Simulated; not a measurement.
## ZrH₃O₃F₂: molecular dynamics (part 1 of 3)

The run: molecular dynamics of ZrH₃O₃F₂, multiplicity 2. Method and program: UKS PBE0/def2-SVP.

It belongs to a series of runs on one base structure; here: dynamics from the highest image of the converged band. Figures and captions count atoms from 1; the log counts them from 0 in places.

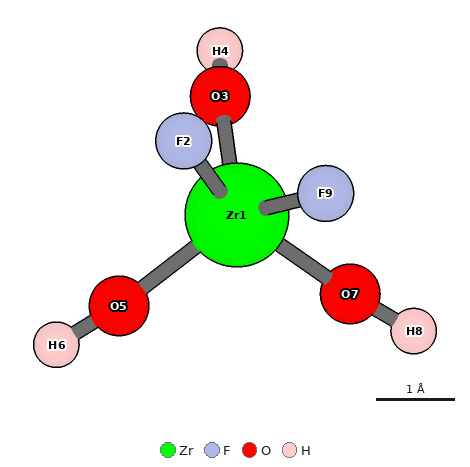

Fig. 1: The structure as given in the input (ball-and-stick view, seen at a tilt; atoms are numbered from 1 in the order of the input). Sticks mark near contacts. Bond lengths as drawn: F–Zr 2.11 to 2.15 Å, H–O 0.96 Å and O–Zr 1.91 to 1.92 Å.

Input file
```yaml
crystal:
  periodic: [false, false, false]
  atoms:
    - { symbol: Zr, position_ang: [-0.098284, -0.116879, 0.402682] }
    - { symbol: F, position_ang: [0.577775, 1.314061, 1.85241] }
    - { symbol: O, position_ang: [1.609066, -0.43203, -0.401929] }
    - { symbol: H, position_ang: [2.314574, -0.765547, -0.954429] }
    - { symbol: O, position_ang: [-1.103665, 1.171765, -0.589946] }
    - { symbol: H, position_ang: [-1.505575, 1.825444, -1.15905] }
    - { symbol: O, position_ang: [-1.080315, -1.755231, 0.208998] }
    - { symbol: H, position_ang: [-1.585576, -2.555362, 0.343176] }
    - { symbol: F, position_ang: [-0.220001, -0.334722, 2.495592] }
magnetization:
  spin_polarized: true
  initial_magnetization: 1
basis:
  gaussian: { orbitals: def2-SVP }
hamiltonian:
  xc: pbe0
md:
  timestep: 0.5
  n_steps: 200
  ensemble: nve
  temperature: 300.0
  initial_velocities: maxwell_boltzmann
  seed: 10031
```

Launch command:
```bash
dft run input.yaml --threads 4 --pin off --max-ram 5120MiB --backend cpu --events-out ev --progress --plain --runs-dir out
```

What the program printed
```
Engine: dft, aarch64-unknown-linux-gnu
Functional definition: PBE0
  parameter a = 0.25
  parameter kappa = 0.804
  parameter beta = 0.06672455060314922
  exchange = (1 - a)*pbe_x(kappa = kappa, mu = beta*pi^2/3) + a*exact_x
  correlation = pbe_c(beta = beta)
1204 factors; integrals over basis functions are off by at most 4.5e-4 eV
mean field evaluation 1: about -12874.1000 eV, gradient 6.3e1 eV
mean field evaluation 2: about -12800.8656 eV, gradient 1.5e2 eV
mean field evaluation 4: about -12887.9130 eV, gradient 5.4e0 eV
mean field evaluation 8: about -12888.0256 eV, gradient 2.3e-1 eV
mean field evaluation 16: about -12888.0866 eV, gradient 1.2e-3 eV
mean field -12888.08658990 eV, -473.6284463201 hartree, gradient 7.3e-5 eV, S^2 0.756371; 0 other end points of the search recorded, 0 dependent functions left out
the calculation of the forces begins
reference -12888.08665797 eV, -473.6284488214 hartree; 29, 28 occupied and 87, 88 virtual orbitals, 1204 factors
md step     0: t =     0.00 fs  T =   300.0 K  F+E_penalty+E_count = -12888.08658990 eV  E_kin = 0.271446 eV  conserved = -12887.81514391 eV  (39 SCF iters)
these checks for a lower state are left out or cut short: starts, cluster_reference, orbital_swaps, neighbouring_geometries, increment
1204 factors; integrals over basis functions are off by at most 4.5e-4 eV
mean field -12888.07617194 eV, -473.6280634669 hartree, gradient 2.5e-5 eV, S^2 0.756380; 0 other end points of the search recorded, 0 dependent functions left out
the calculation of the forces begins
reference -12888.07624000 eV, -473.6280659683 hartree; 29, 28 occupied and 87, 88 virtual orbitals, 1204 factors
md step     1: t =     0.50 fs  T =   288.9 K  F+E_penalty+E_count = -12888.07617194 eV  E_kin = 0.261407 eV  conserved = -12887.81476476 eV  (44 SCF iters)
[... from here on the SCF iterations and repeated set-up lines of each step are left out, up to the last step ...]
md step     2: t =     1.00 fs  T =   261.6 K  F+E_penalty+E_count = -12888.05056415 eV  E_kin = 0.236690 eV  conserved = -12887.81387435 eV  (44 SCF iters)
md step     3: t =     1.50 fs  T =   232.6 K  F+E_penalty+E_count = -12888.02343963 eV  E_kin = 0.210473 eV  conserved = -12887.81296620 eV  (46 SCF iters)
md step     4: t =     2.00 fs  T =   216.8 K  F+E_penalty+E_count = -12888.00872992 eV  E_kin = 0.196167 eV  conserved = -12887.81256267 eV  (45 SCF iters)
md step     5: t =     2.50 fs  T =   220.8 K  F+E_penalty+E_count = -12888.01266858 eV  E_kin = 0.199796 eV  conserved = -12887.81287212 eV  (45 SCF iters)
md step     6: t =     3.00 fs  T =   239.8 K  F+E_penalty+E_count = -12888.03059826 eV  E_kin = 0.216941 eV  conserved = -12887.81365748 eV  (45 SCF iters)
md step     7: t =     3.50 fs  T =   260.8 K  F+E_penalty+E_count = -12888.05043203 eV  E_kin = 0.235967 eV  conserved = -12887.81446482 eV  (45 SCF iters)
md step     8: t =     4.00 fs  T =   270.4 K  F+E_penalty+E_count = -12888.05957449 eV  E_kin = 0.244652 eV  conserved = -12887.81492297 eV  (45 SCF iters)
md step     9: t =     4.50 fs  T =   260.9 K  F+E_penalty+E_count = -12888.05087151 eV  E_kin = 0.236026 eV  conserved = -12887.81484559 eV  (45 SCF iters)
md step    10: t =     5.00 fs  T =   233.7 K  F+E_penalty+E_count = -12888.02570273 eV  E_kin = 0.211476 eV  conserved = -12887.81422706 eV  (45 SCF iters)
md step    11: t =     5.50 fs  T =   199.6 K  F+E_penalty+E_count = -12887.99393139 eV  E_kin = 0.180626 eV  conserved = -12887.81330502 eV  (45 SCF iters)
md step    12: t =     6.00 fs  T =   173.9 K  F+E_penalty+E_count = -12887.96989855 eV  E_kin = 0.157315 eV  conserved = -12887.81258383 eV  (45 SCF iters)
md step    13: t =     6.50 fs  T =   168.0 K  F+E_penalty+E_count = -12887.96459637 eV  E_kin = 0.152032 eV  conserved = -12887.81256418 eV  (38 SCF iters)
md step    14: t =     7.00 fs  T =   182.3 K  F+E_penalty+E_count = -12887.97825405 eV  E_kin = 0.164952 eV  conserved = -12887.81330250 eV  (45 SCF iters)
md step    15: t =     7.50 fs  T =   204.8 K  F+E_penalty+E_count = -12887.99959001 eV  E_kin = 0.185269 eV  conserved = -12887.81432073 eV  (45 SCF iters)
md step    16: t =     8.00 fs  T =   218.8 K  F+E_penalty+E_count = -12888.01294879 eV  E_kin = 0.197951 eV  conserved = -12887.81499806 eV  (45 SCF iters)
md step    17: t =     8.50 fs  T =   213.1 K  F+E_penalty+E_count = -12888.00776397 eV  E_kin = 0.192785 eV  conserved = -12887.81497863 eV  (53 SCF iters)
md step    18: t =     9.00 fs  T =   187.8 K  F+E_penalty+E_count = -12887.98420491 eV  E_kin = 0.169910 eV  conserved = -12887.81429531 eV  (46 SCF iters)
md step    19: t =     9.50 fs  T =   154.1 K  F+E_penalty+E_count = -12887.95275019 eV  E_kin = 0.139432 eV  conserved = -12887.81331847 eV  (45 SCF iters)
md step    20: t =    10.00 fs  T =   128.0 K  F+E_penalty+E_count = -12887.92840041 eV  E_kin = 0.115804 eV  conserved = -12887.81259609 eV  (46 SCF iters)
md step    21: t =    10.50 fs  T =   121.2 K  F+E_penalty+E_count = -12887.92224630 eV  E_kin = 0.109706 eV  conserved = -12887.81253995 eV  (38 SCF iters)
md step    22: t =    11.00 fs  T =   134.9 K  F+E_penalty+E_count = -12887.93521436 eV  E_kin = 0.122074 eV  conserved = -12887.81313986 eV  (39 SCF iters)
md step    23: t =    11.50 fs  T =   159.3 K  F+E_penalty+E_count = -12887.95813305 eV  E_kin = 0.144123 eV  conserved = -12887.81400966 eV  (45 SCF iters)
md step    24: t =    12.00 fs  T =   179.9 K  F+E_penalty+E_count = -12887.97750553 eV  E_kin = 0.162807 eV  conserved = -12887.81469861 eV  (46 SCF iters)
md step    25: t =    12.50 fs  T =   185.3 K  F+E_penalty+E_count = -12887.98254088 eV  E_kin = 0.167627 eV  conserved = -12887.81491422 eV  (45 SCF iters)
md step    26: t =    13.00 fs  T =   171.7 K  F+E_penalty+E_count = -12887.96994293 eV  E_kin = 0.155389 eV  conserved = -12887.81455440 eV  (45 SCF iters)
md step    27: t =    13.50 fs  T =   145.7 K  F+E_penalty+E_count = -12887.94554188 eV  E_kin = 0.131810 eV  conserved = -12887.81373216 eV  (47 SCF iters)
md step    28: t =    14.00 fs  T =   120.9 K  F+E_penalty+E_count = -12887.92226627 eV  E_kin = 0.109424 eV  conserved = -12887.81284271 eV  (47 SCF iters)
md step    29: t =    14.50 fs  T =   112.0 K  F+E_penalty+E_count = -12887.91380865 eV  E_kin = 0.101363 eV  conserved = -12887.81244564 eV  (38 SCF iters)
md step    30: t =    15.00 fs  T =   125.2 K  F+E_penalty+E_count = -12887.92616618 eV  E_kin = 0.113314 eV  conserved = -12887.81285205 eV  (38 SCF iters)
md step    31: t =    15.50 fs  T =   153.9 K  F+E_penalty+E_count = -12887.95310364 eV  E_kin = 0.139289 eV  conserved = -12887.81381456 eV  (47 SCF iters)
md step    32: t =    16.00 fs  T =   182.5 K  F+E_penalty+E_count = -12887.97985499 eV  E_kin = 0.165127 eV  conserved = -12887.81472757 eV  (46 SCF iters)
md step    33: t =    16.50 fs  T =   195.8 K  F+E_penalty+E_count = -12887.99224256 eV  E_kin = 0.177157 eV  conserved = -12887.81508603 eV  (46 SCF iters)
md step    34: t =    17.00 fs  T =   187.7 K  F+E_penalty+E_count = -12887.98454746 eV  E_kin = 0.169812 eV  conserved = -12887.81473574 eV  (46 SCF iters)
md step    35: t =    17.50 fs  T =   163.8 K  F+E_penalty+E_count = -12887.96207148 eV  E_kin = 0.148195 eV  conserved = -12887.81387688 eV  (44 SCF iters)
md step    36: t =    18.00 fs  T =   138.2 K  F+E_penalty+E_count = -12887.93802640 eV  E_kin = 0.125054 eV  conserved = -12887.81297289 eV  (47 SCF iters)
md step    37: t =    18.50 fs  T =   125.7 K  F+E_penalty+E_count = -12887.92629841 eV  E_kin = 0.113761 eV  conserved = -12887.81253787 eV  (38 SCF iters)
md step    38: t =    19.00 fs  T =   133.5 K  F+E_penalty+E_count = -12887.93358372 eV  E_kin = 0.120774 eV  conserved = -12887.81281000 eV  (38 SCF iters)
md step    39: t =    19.50 fs  T =   157.1 K  F+E_penalty+E_count = -12887.95575640 eV  E_kin = 0.142167 eV  conserved = -12887.81358917 eV  (47 SCF iters)
md step    40: t =    20.00 fs  T =   183.9 K  F+E_penalty+E_count = -12887.98079983 eV  E_kin = 0.166374 eV  conserved = -12887.81442611 eV  (48 SCF iters)
md step    41: t =    20.50 fs  T =   199.7 K  F+E_penalty+E_count = -12887.99564988 eV  E_kin = 0.180724 eV  conserved = -12887.81492594 eV  (46 SCF iters)
md step    42: t =    21.00 fs  T =   196.3 K  F+E_penalty+E_count = -12887.99248634 eV  E_kin = 0.177606 eV  conserved = -12887.81488018 eV  (54 SCF iters)
md step    43: t =    21.50 fs  T =   174.5 K  F+E_penalty+E_count = -12887.97216680 eV  E_kin = 0.157888 eV  conserved = -12887.81427835 eV  (46 SCF iters)
md step    44: t =    22.00 fs  T =   144.7 K  F+E_penalty+E_count = -12887.94427789 eV  E_kin = 0.130916 eV  conserved = -12887.81336142 eV  (48 SCF iters)
md step    45: t =    22.50 fs  T =   122.1 K  F+E_penalty+E_count = -12887.92310104 eV  E_kin = 0.110471 eV  conserved = -12887.81262995 eV  (40 SCF iters)
md step    46: t =    23.00 fs  T =   118.5 K  F+E_penalty+E_count = -12887.91982916 eV  E_kin = 0.107252 eV  conserved = -12887.81257705 eV  (40 SCF iters)
md step    47: t =    23.50 fs  T =   134.8 K  F+E_penalty+E_count = -12887.93522582 eV  E_kin = 0.121958 eV  conserved = -12887.81326743 eV  (39 SCF iters)
md step    48: t =    24.00 fs  T =   159.7 K  F+E_penalty+E_count = -12887.95872248 eV  E_kin = 0.144469 eV  conserved = -12887.81425387 eV  (47 SCF iters)
md step    49: t =    24.50 fs  T =   177.0 K  F+E_penalty+E_count = -12887.97509366 eV  E_kin = 0.160145 eV  conserved = -12887.81494862 eV  (46 SCF iters)
md step    50: t =    25.00 fs  T =   175.1 K  F+E_penalty+E_count = -12887.97343983 eV  E_kin = 0.158436 eV  conserved = -12887.81500412 eV  (46 SCF iters)
md step    51: t =    25.50 fs  T =   152.9 K  F+E_penalty+E_count = -12887.95274100 eV  E_kin = 0.138321 eV  conserved = -12887.81442003 eV  (45 SCF iters)
md step    52: t =    26.00 fs  T =   119.9 K  F+E_penalty+E_count = -12887.92197638 eV  E_kin = 0.108480 eV  conserved = -12887.81349660 eV  (47 SCF iters)
md step    53: t =    26.50 fs  T =    91.4 K  F+E_penalty+E_count = -12887.89538770 eV  E_kin = 0.082662 eV  conserved = -12887.81272549 eV  (39 SCF iters)
md step    54: t =    27.00 fs  T =    79.9 K  F+E_penalty+E_count = -12887.88483445 eV  E_kin = 0.072293 eV  conserved = -12887.81254164 eV  (38 SCF iters)
md step    55: t =    27.50 fs  T =    88.6 K  F+E_penalty+E_count = -12887.89317182 eV  E_kin = 0.080144 eV  conserved = -12887.81302736 eV  (38 SCF iters)
md step    56: t =    28.00 fs  T =   109.5 K  F+E_penalty+E_count = -12887.91296547 eV  E_kin = 0.099097 eV  conserved = -12887.81386864 eV  (47 SCF iters)
md step    57: t =    28.50 fs  T =   128.8 K  F+E_penalty+E_count = -12887.93117975 eV  E_kin = 0.116567 eV  conserved = -12887.81461284 eV  (46 SCF iters)
md step    58: t =    29.00 fs  T =   134.0 K  F+E_penalty+E_count = -12887.93617725 eV  E_kin = 0.121253 eV  conserved = -12887.81492467 eV  (46 SCF iters)
md step    59: t =    29.50 fs  T =   119.9 K  F+E_penalty+E_count = -12887.92313114 eV  E_kin = 0.108469 eV  conserved = -12887.81466264 eV  (46 SCF iters)
md step    60: t =    30.00 fs  T =    91.1 K  F+E_penalty+E_count = -12887.89632001 eV  E_kin = 0.082419 eV  conserved = -12887.81390118 eV  (46 SCF iters)
md step    61: t =    30.50 fs  T =    60.5 K  F+E_penalty+E_count = -12887.86775790 eV  E_kin = 0.054770 eV  conserved = -12887.81298838 eV  (46 SCF iters)
md step    62: t =    31.00 fs  T =    43.2 K  F+E_penalty+E_count = -12887.85156440 eV  E_kin = 0.039100 eV  conserved = -12887.81246472 eV  (39 SCF iters)
md step    63: t =    31.50 fs  T =    47.5 K  F+E_penalty+E_count = -12887.85571964 eV  E_kin = 0.043020 eV  conserved = -12887.81269924 eV  (39 SCF iters)
md step    64: t =    32.00 fs  T =    69.7 K  F+E_penalty+E_count = -12887.87662390 eV  E_kin = 0.063074 eV  conserved = -12887.81355011 eV  (38 SCF iters)
md step    65: t =    32.50 fs  T =    95.9 K  F+E_penalty+E_count = -12887.90122508 eV  E_kin = 0.086747 eV  conserved = -12887.81447805 eV  (44 SCF iters)
md step    66: t =    33.00 fs  T =   110.7 K  F+E_penalty+E_count = -12887.91511705 eV  E_kin = 0.100148 eV  conserved = -12887.81496920 eV  (45 SCF iters)
md step    67: t =    33.50 fs  T =   105.8 K  F+E_penalty+E_count = -12887.91052209 eV  E_kin = 0.095716 eV  conserved = -12887.81480598 eV  (55 SCF iters)
md step    68: t =    34.00 fs  T =    83.7 K  F+E_penalty+E_count = -12887.88986663 eV  E_kin = 0.075778 eV  conserved = -12887.81408851 eV  (45 SCF iters)
md step    69: t =    34.50 fs  T =    56.5 K  F+E_penalty+E_count = -12887.86425518 eV  E_kin = 0.051079 eV  conserved = -12887.81317627 eV  (46 SCF iters)
md step    70: t =    35.00 fs  T =    38.9 K  F+E_penalty+E_count = -12887.84777743 eV  E_kin = 0.035216 eV  conserved = -12887.81256114 eV  (39 SCF iters)
md step    71: t =    35.50 fs  T =    41.2 K  F+E_penalty+E_count = -12887.84989929 eV  E_kin = 0.037304 eV  conserved = -12887.81259500 eV  (39 SCF iters)
md step    72: t =    36.00 fs  T =    62.9 K  F+E_penalty+E_count = -12887.87012685 eV  E_kin = 0.056889 eV  conserved = -12887.81323813 eV  (39 SCF iters)
md step    73: t =    36.50 fs  T =    93.3 K  F+E_penalty+E_count = -12887.89856390 eV  E_kin = 0.084456 eV  conserved = -12887.81410741 eV  (46 SCF iters)
md step    74: t =    37.00 fs  T =   118.2 K  F+E_penalty+E_count = -12887.92169722 eV  E_kin = 0.106936 eV  conserved = -12887.81476108 eV  (46 SCF iters)
md step    75: t =    37.50 fs  T =   126.4 K  F+E_penalty+E_count = -12887.92930642 eV  E_kin = 0.114397 eV  conserved = -12887.81490991 eV  (44 SCF iters)
md step    76: t =    38.00 fs  T =   115.7 K  F+E_penalty+E_count = -12887.91915417 eV  E_kin = 0.104684 eV  conserved = -12887.81447031 eV  (45 SCF iters)
md step    77: t =    38.50 fs  T =    93.6 K  F+E_penalty+E_count = -12887.89827657 eV  E_kin = 0.084671 eV  conserved = -12887.81360553 eV  (44 SCF iters)
md step    78: t =    39.00 fs  T =    74.5 K  F+E_penalty+E_count = -12887.88018941 eV  E_kin = 0.067430 eV  conserved = -12887.81275964 eV  (37 SCF iters)
md step    79: t =    39.50 fs  T =    72.3 K  F+E_penalty+E_count = -12887.87788572 eV  E_kin = 0.065415 eV  conserved = -12887.81247082 eV  (39 SCF iters)
md step    80: t =    40.00 fs  T =    91.5 K  F+E_penalty+E_count = -12887.89574221 eV  E_kin = 0.082786 eV  conserved = -12887.81295607 eV  (39 SCF iters)
md step    81: t =    40.50 fs  T =   124.3 K  F+E_penalty+E_count = -12887.92634803 eV  E_kin = 0.112447 eV  conserved = -12887.81390068 eV  (45 SCF iters)
md step    82: t =    41.00 fs  T =   155.2 K  F+E_penalty+E_count = -12887.95517583 eV  E_kin = 0.140444 eV  conserved = -12887.81473152 eV  (44 SCF iters)
md step    83: t =    41.50 fs  T =   170.5 K  F+E_penalty+E_count = -12887.96926781 eV  E_kin = 0.154241 eV  conserved = -12887.81502645 eV  (44 SCF iters)
md step    84: t =    42.00 fs  T =   164.9 K  F+E_penalty+E_count = -12887.96391277 eV  E_kin = 0.149235 eV  conserved = -12887.81467800 eV  (44 SCF iters)
md step    85: t =    42.50 fs  T =   144.4 K  F+E_penalty+E_count = -12887.94449237 eV  E_kin = 0.130626 eV  conserved = -12887.81386594 eV  (44 SCF iters)
md step    86: t =    43.00 fs  T =   122.3 K  F+E_penalty+E_count = -12887.92363144 eV  E_kin = 0.110635 eV  conserved = -12887.81299648 eV  (44 SCF iters)
md step    87: t =    43.50 fs  T =   113.0 K  F+E_penalty+E_count = -12887.91476836 eV  E_kin = 0.102218 eV  conserved = -12887.81255070 eV  (38 SCF iters)
md step    88: t =    44.00 fs  T =   123.8 K  F+E_penalty+E_count = -12887.92476528 eV  E_kin = 0.111975 eV  conserved = -12887.81279074 eV  (38 SCF iters)
md step    89: t =    44.50 fs  T =   150.7 K  F+E_penalty+E_count = -12887.94994803 eV  E_kin = 0.136385 eV  conserved = -12887.81356353 eV  (44 SCF iters)
md step    90: t =    45.00 fs  T =   181.2 K  F+E_penalty+E_count = -12887.97838432 eV  E_kin = 0.163954 eV  conserved = -12887.81443029 eV  (45 SCF iters)
md step    91: t =    45.50 fs  T =   200.7 K  F+E_penalty+E_count = -12887.99657281 eV  E_kin = 0.181611 eV  conserved = -12887.81496219 eV  (44 SCF iters)
md step    92: t =    46.00 fs  T =   200.4 K  F+E_penalty+E_count = -12887.99620759 eV  E_kin = 0.181292 eV  conserved = -12887.81491532 eV  (44 SCF iters)
md step    93: t =    46.50 fs  T =   181.1 K  F+E_penalty+E_count = -12887.97812293 eV  E_kin = 0.163844 eV  conserved = -12887.81427942 eV  (40 SCF iters)
md step    94: t =    47.00 fs  T =   153.6 K  F+E_penalty+E_count = -12887.95233764 eV  E_kin = 0.139004 eV  conserved = -12887.81333325 eV  (44 SCF iters)
md step    95: t =    47.50 fs  T =   133.6 K  F+E_penalty+E_count = -12887.93348690 eV  E_kin = 0.120874 eV  conserved = -12887.81261284 eV  (44 SCF iters)
md step    96: t =    48.00 fs  T =   132.6 K  F+E_penalty+E_count = -12887.93256318 eV  E_kin = 0.119964 eV  conserved = -12887.81259871 eV  (36 SCF iters)
md step    97: t =    48.50 fs  T =   150.8 K  F+E_penalty+E_count = -12887.94977542 eV  E_kin = 0.136468 eV  conserved = -12887.81330707 eV  (44 SCF iters)
md step    98: t =    49.00 fs  T =   176.9 K  F+E_penalty+E_count = -12887.97432508 eV  E_kin = 0.160055 eV  conserved = -12887.81426989 eV  (45 SCF iters)
md step    99: t =    49.50 fs  T =   195.0 K  F+E_penalty+E_count = -12887.99136978 eV  E_kin = 0.176438 eV  conserved = -12887.81493177 eV  (44 SCF iters)
md step   100: t =    50.00 fs  T =   194.0 K  F+E_penalty+E_count = -12887.99055150 eV  E_kin = 0.175564 eV  conserved = -12887.81498786 eV  (43 SCF iters)
md step   101: t =    50.50 fs  T =   173.0 K  F+E_penalty+E_count = -12887.97093904 eV  E_kin = 0.156499 eV  conserved = -12887.81444013 eV  (43 SCF iters)
md step   102: t =    51.00 fs  T =   141.0 K  F+E_penalty+E_count = -12887.94110254 eV  E_kin = 0.127556 eV  conserved = -12887.81354659 eV  (43 SCF iters)
md step   103: t =    51.50 fs  T =   113.0 K  F+E_penalty+E_count = -12887.91496513 eV  E_kin = 0.102207 eV  conserved = -12887.81275779 eV  (44 SCF iters)
md step   104: t =    52.00 fs  T =   101.9 K  F+E_penalty+E_count = -12887.90471731 eV  E_kin = 0.092195 eV  conserved = -12887.81252234 eV  (36 SCF iters)
md step   105: t =    52.50 fs  T =   111.6 K  F+E_penalty+E_count = -12887.91398154 eV  E_kin = 0.100999 eV  conserved = -12887.81298241 eV  (36 SCF iters)
```

Timing: the PBE0/def2-SVP dynamics run behind this (9 atoms in its input) took 12 min on 4 threads of Arm Neoverse V1, with a peak memory of 0.4 GiB. The host was shared, and the program was a development build.
